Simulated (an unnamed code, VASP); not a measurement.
## TlGe: VASP beside the unnamed code

Wanted: the spread between two codes on one cell, functional and k mesh. The cell is invented: As first built, before any earlier steps moved the atoms: it takes the TlC structure with some of its atoms replaced by other elements, volume scaled by an estimate. It may not be a known or stable phase. The cell comes out of the VASP series on this material, whose earlier steps may have relaxed, scaled or displaced it; both programs get it as it stands.

Calculated with the unnamed code; plane waves, with VASP 6.6.1 beside it; band structure at r2SCAN.

## Step 1: The starting structure

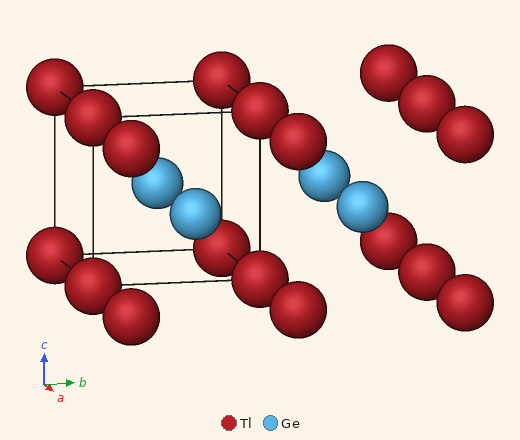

The cell as given, slightly off an axis (thallium red, germanium blue). 2×2×1 cells are drawn. Some periodic images of atoms are drawn too.

## Step 2: unnamed code: band structure, r2SCAN

The unnamed code runs on its PAW soft_1 files.

The same path points are solved in both programs, so levels can be compared one by one.

The input, input.yaml:

```yaml
crystal:
  lattice:
    - [3.6413324841, 0.0, 0.0]
    - [0.0, 3.6413324841, 0.0]
    - [0.0, 0.0, 3.6413324841]
  atoms:
    - { symbol: Tl, position: [0.0, 0.0, 0.0] }
    - { symbol: Ge, position: [0.5, 0.5, 0.5] }
hamiltonian:
  xc: r2scan
  pseudopotentials: { kind: paw, paw: { folder: soft_1 } }
kpoints:
  mp_grid: { grid: [6, 6, 6] }
  band_path:
    path:
      - [0.0, 0.0, 0.0]
      - [0.0, 0.1, 0.0]
      - [0.0, 0.2, 0.0]
      - [0.0, 0.3, 0.0]
      - [0.0, 0.43333, 0.0]
      - [0.0, 0.5, 0.0]
      - [0.1, 0.5, 0.0]
      - [0.2, 0.5, 0.0]
      - [0.33333, 0.5, 0.0]
      - [0.43333, 0.5, 0.0]
      - [0.5, 0.5, 0.0]
      - [0.36667, 0.36667, 0.0]
      - [0.26667, 0.26667, 0.0]
      - [0.16667, 0.16667, 0.0]
      - [0.06667, 0.06667, 0.0]
      - [0.03333, 0.03333, 0.03333]
      - [0.13333, 0.13333, 0.13333]
      - [0.23333, 0.23333, 0.23333]
      - [0.33333, 0.33333, 0.33333]
      - [0.46667, 0.46667, 0.46667]
      - [0.46667, 0.5, 0.46667]
      - [0.36667, 0.5, 0.36667]
      - [0.23333, 0.5, 0.23333]
      - [0.13333, 0.5, 0.13333]
      - [0.03333, 0.5, 0.03333]
      - [0.5, 0.5, 0.03333]
      - [0.5, 0.5, 0.16667]
      - [0.5, 0.5, 0.26667]
      - [0.5, 0.5, 0.36667]
      - [0.5, 0.5, 0.5]
    npoints: 1
scf:
  occupations: { method: gaussian, width: 0.05 }
  n_extra_bands: 7
output:
  forces: true
  stress: true
  eigenvalues: true
```

The run is started by

```bash
dft run input.yaml --threads 2 --pin off --max-ram 4608MiB --backend cpu --events-out ev --progress --plain --runs-dir out
```

Numbers of over 12 decimals in the logs are rounded to 6 here.

Log:

```text
scf.n_extra_bands = 7 over 14 filled bands (N_el = 27.0): the run solves 21 bands
Engine: dft, aarch64-unknown-linux-gnu
Pseudopotentials: kind: paw
Pseudopotential: Tl, paw, valence charge 13, recommended cutoff 500 eV (meta_gga), soft_1/Tl.paw
Pseudopotential: Ge, paw, valence charge 14, recommended cutoff 500 eV (meta_gga), soft_1/Ge.paw
Functional definition: r2SCAN
  parameter k0 = 0.174
  parameter k1 = 0.065
  parameter a1 = 4.9479
  exchange = r2scan_x(k0 = k0, k1 = k1, a1 = a1)
  correlation = r2scan_c
Crystal: 2 atoms, lattice volume = 48.282 Å³
Basis set: ecut = 500 eV, 1237 PW (Γ), exchange–correlation on 108×108×108 points (64 copies of the dense FFT grid, shifted against one another)
Bands: 21, of which v1, the nominal top of the filled ones, is band 14 counted from 1 (13 counted from 0)
Symmetry: 48 space group operations
Space group: Pm-3m (ITA 221), of the structure as read, at distance tolerance 3.6e-5 Å
k-points: 20 of 216
Non-local potential: Tl, projectors of the file, l = 0: 2, l = 1: 2, l = 2: 2, l = 3: 1
Non-local potential: Ge, projectors of the file, l = 0: 2, l = 1: 2, l = 2: 3, l = 3: 1
PAW form: soft (Blöchl's): semilocal exchange-correlation on the pseudo side does not see the compensation charge
PAW frozen core: Tl, regenerated for the run's functional (the file was generated under x = pbe(κ = 0.804, μ = 0.219515), c = pbe(β = 0.066725))
PAW frozen core: Ge, regenerated for the run's functional (the file was generated under x = pbe(κ = 0.804, μ = 0.219515), c = pbe(β = 0.066725))
PAW one-centre angular grid: Tl, 590 points (default); XC on 160 Gauss nodes
PAW one-centre angular grid: Ge, 590 points (default); XC on 160 Gauss nodes
Initial density: superposition of atomic densities (chi_scale 0.1, normalization cell, long waves kept (reshape's long-wave potential 0.00 eV rms))
Initial wavefunctions: pseudopotential atomic-orbital guess
Functional: x = r2scan, c = r2scan; τ floored in thin density (d = 2e-4 eV/Å³)
iter 1 solved again at ethr=8.41e-4 eV; its pass at ethr=3.10e-3 eV (dr2=2.27e-1 eV) is discarded
SCF iter   1: F=—  HF=-15762.456677 eV  |F-HF|=—  |Δ(HF+E_count)|=         —  Δρ=1.91e-2  dr2=2.28e-1  dr2_τ=2.54e-3  ethr=8.41e-4  ⟨swp⟩=1.4  Hψ=2760  notcnv=0
preconditioner: auto → Kerker (q_TF=auto, 2.476 Å⁻¹)  [metal: Δε(μ)=0.017 eV  Ē_g=22.113 eV  σ=0.050 eV  W_gap=0.19  n_scr=18 (ndim 8)  ℏωp=27.8 eV  f_vac=0.000  D(μ)=3.80/eV (n_scr^D=32)]
SCF iter   2: F=—  HF=-15762.406079 eV  |F-HF|=—  |Δ(HF+E_count)|=   5.06e-2  Δρ=1.06e-2  dr2=7.26e-2  dr2_τ=4.19e-4  ethr=8.41e-4  ⟨swp⟩=2.0  Hψ=562  notcnv=0
preconditioner: auto → Resta (q_TF=auto, 2.476 Å⁻¹)  ε∞=2.6  [insulator: Δε(μ)=0.080 eV  Ē_g=22.255 eV  σ=0.050 eV  W_gap=0.70  n_scr=18 (ndim 8)  ℏωp=27.8 eV  f_vac=0.000  D(μ)=2.41/eV (n_scr^D=26)  ε∞_Penn≈2.6]
SCF iter   3: F=—  HF=-15762.386151 eV  |F-HF|=—  |Δ(HF+E_count)|=   1.99e-2  Δρ=2.55e-3  dr2=5.45e-3  dr2_τ=3.84e-5  ethr=2.69e-4  ⟨swp⟩=2.6  Hψ=873  notcnv=0  defer=1
SCF iter   4: F=—  HF=-15762.383999 eV  |F-HF|=—  |Δ(HF+E_count)|=   2.15e-3  Δρ=1.25e-3  dr2=5.83e-4  dr2_τ=9.32e-6  ethr=2.02e-5  ⟨swp⟩=2.0  Hψ=888  notcnv=0  defer=8
SCF iter   5: F=—  HF=-15762.384388 eV  |F-HF|=—  |Δ(HF+E_count)|=   3.90e-4  Δρ=1.77e-4  dr2=2.22e-5  dr2_τ=1.62e-6  ethr=2.16e-6  ⟨swp⟩=2.0  Hψ=746  notcnv=0  defer=11
SCF iter   6: F=—  HF=-15762.384377 eV  |F-HF|=—  |Δ(HF+E_count)|=   1.16e-5  Δρ=5.78e-5  dr2=1.87e-6  dr2_τ=1.05e-8  ethr=8.23e-8  ⟨swp⟩=2.0  Hψ=673  notcnv=0  defer=11
SCF iter   7: F=—  HF=-15762.384377 eV  |F-HF|=—  |Δ(HF+E_count)|=   7.82e-7  Δρ=1.93e-5  dr2=2.10e-7  dr2_τ=7.85e-9  ethr=6.91e-9  ⟨swp⟩=2.0  Hψ=651  notcnv=0  defer=11
SCF iter   8: F=-15762.384377 eV  HF=-15762.384377 eV  |F-HF|=8.06e-9  |Δ(HF+E_count)|=   3.71e-9  Δρ=4.14e-6  dr2=8.03e-9  dr2_τ=6.71e-11  ethr=3.70e-10  ⟨swp⟩=6.3  Hψ=1874  notcnv=0
SCF 1 converged in 8 iterations: F = -15762.384377 eV  dr2 = 8.03e-9
  greatest PAW one-centre occupation: 0.998 electrons in one spin orbital (limit 2), on the Ge atom at site 1 (counted from 0), in its partial waves of l = 2
NSCF: frozen V_eff on 30 k-points
SCF converged after 8 iterations
Free energy (F): -15762.384377 eV
Harris-Foulkes:  -15762.384377 eV  (|F-HF|=8.06e-9)
Internal energy: -15762.381935 eV  (E = F + TS)
E sigma→0 (E₀):  -15762.383156 eV
Entropy (-TS):   -0.002442 eV (-1.221 meV/atom)
Fermi energy:    10.483067 eV
--- Per-component energies (eV) ---
  E_band       = -126.616495
  E_kinetic    = 357.735609
  E_local      = -2819.056898  (includes V_loc(G=0)·N_el)
  E_nonlocal   = 529.074975
  E_hartree    = 1267.215966
  E_xc         = -239.528529
  E_vxc        = -202.568248  (∫ρ·V_xc dr)
  E_paw        = -12232.942024  (= ΣΔE_a)
  E_vpaw       = -539.490740  (= ΣTr[D̂ρ^β])
  E_aug_tail   = -0.000021  (compensation charges beyond the density's cutoff)
  E_vtau       = 13.253486  (kinetic-family band-sum trace: ∫τ·v_τ [+ j·A + Jᵃ·Aᵃ] dr)
  E_ewald      = -2624.834807
  E_core_change = -0.046207  (= ΣΔE_core)
  E_smearing   = -0.002442  (= −TS)
  E_closure    = 0.000000  (closes the sum)
  Σ components = -15762.384377   (vs F -15762.384377, Δ=0.00e0)
--- Forces (eV/Å), atoms counted from 1 ---
  atom   1  Tl    -0.00000000    -0.00000000     0.00000000
  atom   2  Ge     0.00000000     0.00000000    -0.00000000
  max |Σ_I F_I| component: 1.58e-30 eV/Å
--- Stress (GPa, compression-positive) ---
        1.260420      -0.000000       0.000000
       -0.000000       1.260420       0.000000
        0.000000       0.000000       1.260420
  P = ⅓ Tr σ = 1.2604 GPa (12.604 kbar)
--- Band table (eV; the first three rows and the last of 20) ---
  k-point 0: bands = [... 10 lower, -1.3902, 8.0809, 10.6451, 10.6451, 10.6451, 16.5053, 16.5053, 20.9095, ... 3 higher]
  k-point 1: bands = [... 10 lower, -1.0898, 6.5910, 11.0351, 11.0351, 11.1415, 16.6555, 17.9040, 19.5091, ... 3 higher]
  k-point 2: bands = [... 10 lower, -0.0815, 4.1568, 12.0955, 12.0955, 12.1177, 15.9621, 17.0450, 17.0910, ... 3 higher]
  k-point 19: bands = [... 10 lower, 3.6353, 6.8358, 9.6401, 9.6401, 9.6401, 10.6480, 10.6480, 10.6480, ... 3 higher]
```

Wall time 5.3 s (2 threads of Arm Neoverse N1, shared host); peak memory 0.38 GiB; 9.9 s of CPU time.

Reading the cycles: dr2 is the Hartree energy of the density residual (eV), the measure of convergence; HF is the Harris–Foulkes estimate of the energy, which meets the free energy F at convergence.

## Step 3: VASP: band structure, r2SCAN

The same cell, functional, mesh and smearing now go to VASP, with its own data sets and cutoff.

Lines of VASP's logs that name or quote its potential files are left out.

The input, INCAR:

```
SYSTEM = TlGe
PREC = Accurate
ENCUT = 410
EDIFF = 1E-06
NELM = 100
ISMEAR = 0
SIGMA = 0.05
LREAL = .FALSE.
ALGO = Normal
METAGGA = R2SCAN
LASPH = .TRUE.
NBANDS = 25
LORBIT = 11
LWAVE = .FALSE.
LCHARG = .FALSE.
```

The input, POSCAR:

```
TlGe
1.0
    3.6413324841      0.0000000000      0.0000000000
    0.0000000000      3.6413324841      0.0000000000
    0.0000000000      0.0000000000      3.6413324841
Tl Ge
1 1
Direct
    0.0000000000      0.0000000000      0.0000000000
    0.5000000000      0.5000000000      0.5000000000
```

The input, KPOINTS:

```
Automatic mesh
0
Gamma
6 6 6
0 0 0
```

The input, KPOINTS_OPT:

```
Line mode
16
Line-mode
Reciprocal
  0.00000000   0.00000000   0.00000000 GAMMA
  0.00000000   0.50000000   0.00000000 X

  0.00000000   0.50000000   0.00000000 X
  0.50000000   0.50000000   0.00000000 M

  0.50000000   0.50000000   0.00000000 M
  0.00000000   0.00000000   0.00000000 GAMMA

  0.00000000   0.00000000   0.00000000 GAMMA
  0.50000000   0.50000000   0.50000000 R

  0.50000000   0.50000000   0.50000000 R
  0.00000000   0.50000000   0.00000000 X

  0.50000000   0.50000000   0.00000000 M
  0.50000000   0.50000000   0.50000000 R
```

The projector-augmented-wave data sets are Tl_d and Ge_d (PBE family, release 64).

The run is started by

```bash
mpirun -np 1 vasp_std
```

Log:

```text
[banner, memory and clock lines left out]
running    1 mpi-ranks, on    1 nodes
 distrk:  each k-point on    1 cores,    1 groups
 distr:  one band on    1 cores,    1 groups

 POSCAR found type information on POSCAR TlGe
 POSCAR found :  2 types and       2 ions
|                                                                             |
|               ----> ADVICE to this user running VASP <----                  |
|                                                                             |
|     You enforced a specific xc type in the INCAR file but a different       |
|     [... a line on the potential file left out ...]
|     I HOPE YOU KNOW WHAT YOU ARE DOING!                                     |
|                                                                             |

 LDA part: xc-table for (None), standard interpolation
 POSCAR, INCAR and KPOINTS ok, starting setup
 FFT: planning ... GRIDC
 FFT: planning ... GRID_SOFT
 FFT: planning ... GRID
 WAVECAR not read
 entering main loop
       N       E                     dE             d eps       ncg     rms          rms(c)
DAV:   1     0.101415052063E+03    0.10142E+03   -0.11567E+04  1235   0.200E+03
DAV:   2    -0.523979199888E+02   -0.15381E+03   -0.14628E+03  1064   0.465E+02
DAV:   3    -0.707972429842E+02   -0.18399E+02   -0.18237E+02  1119   0.918E+01
DAV:   4    -0.712802712031E+02   -0.48303E+00   -0.48276E+00  1204   0.148E+01
DAV:   5    -0.712889310239E+02   -0.86598E-02   -0.86594E-02  1217   0.223E+00    0.367E+00
DAV:   6    -0.660902457827E+02    0.51987E+01   -0.13310E+00  1109   0.103E+01    0.380E+00
DAV:   7    -0.660845719598E+02    0.56738E-02   -0.25705E-02  1298   0.136E+00    0.258E+00
DAV:   8    -0.660859746948E+02   -0.14027E-02   -0.21367E-02  1279   0.131E+00    0.317E-01
DAV:   9    -0.660853535776E+02    0.62112E-03   -0.13515E-03  1291   0.383E-01    0.756E-02
DAV:  10    -0.660853676799E+02   -0.14102E-04   -0.78995E-04  1346   0.304E-01    0.505E-02
DAV:  11    -0.660853463905E+02    0.21289E-04   -0.79850E-05  1323   0.932E-02    0.964E-03
DAV:  12    -0.660853481000E+02   -0.17095E-05   -0.73830E-06  1173   0.189E-02    0.232E-03
DAV:  13    -0.660853479858E+02    0.11412E-06   -0.63316E-07   707   0.955E-03
   1 F= -.66085348E+02 E0= -.66084120E+02  d E =-.245554E-02
 Start KPOINTS_OPT (optional k-point list driver)
k-point batch [1-20\96]
       N       E                     dE             ncg
DAV:   1    -0.126866202799E+04   -0.85670E+04     1226
DAV:   2    -0.430180914824E+04   -0.30331E+04     1009
DAV:   3    -0.467208899201E+04   -0.37028E+03     1208
DAV:   4    -0.468194098516E+04   -0.98520E+01     1146
DAV:   5    -0.468212151900E+04   -0.18053E+00     1276
DAV:   6    -0.468212758432E+04   -0.60653E-02     1178
DAV:   7    -0.468212787143E+04   -0.28711E-03     1300
DAV:   8    -0.468212788167E+04   -0.10243E-04     1143
DAV:   9    -0.468212788215E+04   -0.47822E-06      818
[...]
k-point batch [81-96\96]
       N       E                     dE             ncg
DAV:   1     0.160136759036E+04   -0.16109E+05      989
DAV:   2    -0.844155281161E+03   -0.24455E+04      817
DAV:   3    -0.112831745924E+04   -0.28416E+03     1004
DAV:   4    -0.113552573787E+04   -0.72083E+01     1056
DAV:   5    -0.113566099038E+04   -0.13525E+00      998
DAV:   6    -0.113566603372E+04   -0.50433E-02     1031
DAV:   7    -0.113566628652E+04   -0.25279E-03     1071
DAV:   8    -0.113566629689E+04   -0.10377E-04      965
DAV:   9    -0.113566629738E+04   -0.48870E-06      719
```

From OUTCAR (step 3):

```text
ion  position               nearest neighbor table
   1  0.000  0.000  0.000-   2 3.15   2 3.15   2 3.15   2 3.15   2 3.15   2 3.15   2 3.15   2 3.15

  LATTYP: Found a simple cubic cell.
 ALAT       =     3.6413324841

 Subroutine GETGRP returns: Found 48 space group operations
 (whereof 48 operations were pure point group operations)

The static configuration has the point symmetry O_h .

 Found     20 irreducible k-points:

   k-points           NKPTS =     20   k-points in BZ     NKDIM =     20   number of bands    NBANDS=     25

   dimension x,y,z NGX =    24 NGY =   24 NGZ =   24
   dimension x,y,z NGXF=    48 NGYF=   48 NGZF=   48

   ENCUT  =  410.0 eV  30.13 Ry    5.49 a.u.   6.01  6.01  6.01*2*pi/ulx,y,z

   NELECT =      27.0000    total number of electrons

 k-points in reciprocal lattice and weights: Automatic mesh
   0.00000000  0.00000000  0.00000000       0.005
   0.16666667  0.00000000  0.00000000       0.028
   0.33333333  0.00000000  0.00000000       0.028
   0.50000000  0.00000000  0.00000000       0.014
   0.16666667  0.16666667  0.00000000       0.056
   0.33333333  0.16666667  0.00000000       0.111
   0.50000000  0.16666667  0.00000000       0.056
   0.33333333  0.33333333  0.00000000       0.056
   0.50000000  0.33333333  0.00000000       0.056
[...]
0.50000000  0.50000000  0.33333333       0.028
   0.50000000  0.50000000  0.50000000       0.005

 average (electrostatic) potential at core
       1 -89.2043       2 -78.0506

 E-fermi :   6.4153

 k-point     1 :       0.0000    0.0000    0.0000
  band No.  band energies     occupation
    ...
      8      -5.5010      2.00000
      9      -5.4192      2.00000
     10      -5.4192      2.00000
     11      -5.4192      2.00000
     12       4.0042      2.00000
     13       6.5799      0.00000
     14       6.5799      0.00000
     15       6.5799      0.00000
     16      12.4582      0.00000
     17      12.4582      0.00000
    ...

 k-point     2 :       0.1667    0.0000    0.0000
  band No.  band energies     occupation
    ...
      8      -5.4584      2.00000
      9      -5.4584      2.00000
     10      -5.4164      2.00000
     11      -5.1578      2.00000
     12       2.5186      2.00000
     13       6.9701      0.00000
     14       6.9701      0.00000
     15       7.0731      0.00000
     16      12.6101      0.00000
     17      13.8531      0.00000
    ...

 k-point     3 :       0.3333    0.0000    0.0000
  band No.  band energies     occupation
    ...
      8      -5.5350      2.00000
      9      -5.5350      2.00000
     10      -5.4108      2.00000
     11      -4.1492      2.00000
     12       0.0871      2.00000
     13       8.0312      0.00000
     14       8.0312      0.00000
     15       8.0474      0.00000
     16      11.8907      0.00000
     17      13.0048      0.00000
    ...

  Total        0.3001509      0.3001509      0.3001509     -0.0000000      0.0000000     -0.0000000
  in kB        9.9602254      9.9602254      9.9602254     -0.0000000      0.0000000     -0.0000000
  external PRESSURE =       9.9602254 kB  Pullay stress =       0.0000000 kB

  energy-cutoff  :      410.00
  volume of cell :       48.28
      direct lattice vectors                 reciprocal lattice vectors
     3.641332484  0.000000000  0.000000000     0.274624744  0.000000000  0.000000000
     0.000000000  3.641332484  0.000000000     0.000000000  0.274624744  0.000000000
     0.000000000  0.000000000  3.641332484     0.000000000  0.000000000  0.274624744

 POSITION                                       TOTAL-FORCE (eV/Angst)
 -----------------------------------------------------------------------------------
      0.00000      0.00000      0.00000         0.000000      0.000000      0.000000
      1.82067      1.82067      1.82067         0.000000      0.000000      0.000000
 -----------------------------------------------------------------------------------
    total drift:                                0.000000      0.000000     -0.000000

  FREE ENERGIE OF THE ION-ELECTRON SYSTEM (eV)
  ---------------------------------------------------
  free  energy   TOTEN  =       -66.0853479858 eV

  energy  without entropy=      -66.0828924487  energy(sigma->0) =      -66.08412022

 total charge
# of ion       s       p       d       tot
------------------------------------------
    1        1.151   0.425   9.646  11.222
    2        1.277   0.880   9.981  12.138
--------------------------------------------------
tot          2.428   1.305  19.627  23.360

[... 3 further parts left out ...]
```

The run ends at a pressure of 1.00 GPa.

## Step 4: Differences

Known differences besides the PAW data sets themselves: VASP keeps PBE cores, the unnamed code makes them for the functional; the cutoff is 500 eV in the unnamed code and 410 eV in VASP. Total energies have different zeros and are not compared.

The two programs side by side:

```csv
quantity,unnamed code,VASP,difference
pressure (GPa),1.26,1.00,+0.26
```

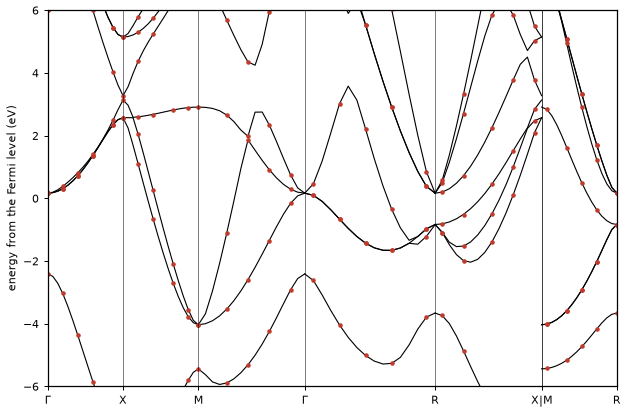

Bands from VASP (lines) and levels from the unnamed code (dots). Dots without a line are higher empty bands that the VASP plot leaves out.

Levels from 3 eV below to 2 eV above the Fermi level differ by 4 meV r.m.s. and 9 meV at most; each VASP level is matched to the nearest of the unnamed code, which flatters the figure a little.

## Step 5: Summary of results

* r.m.s. difference of levels near the Fermi level (band structure, r2SCAN): 4.0 meV

What this shows: The r.m.s. difference of levels near the Fermi level is 4.0 meV (band structure, r2SCAN), within the 80 meV picked in this series as the mark of a large difference. How closely two codes agree says nothing of how well the functional describes the real material.

[Lines on the potential files, build, host, timing and source positions are cut from VASP's logs without a mark.]

[Logs are printed without paths, hosts, clocks, repeated set-up lines and the standing remarks that a program may print on its own settings, such as how far it seeks lower states.]

[Hosts, paths, dates, database ids (printed as entryN), source tags and the programs' standing remarks are cut or masked in the printed files.]
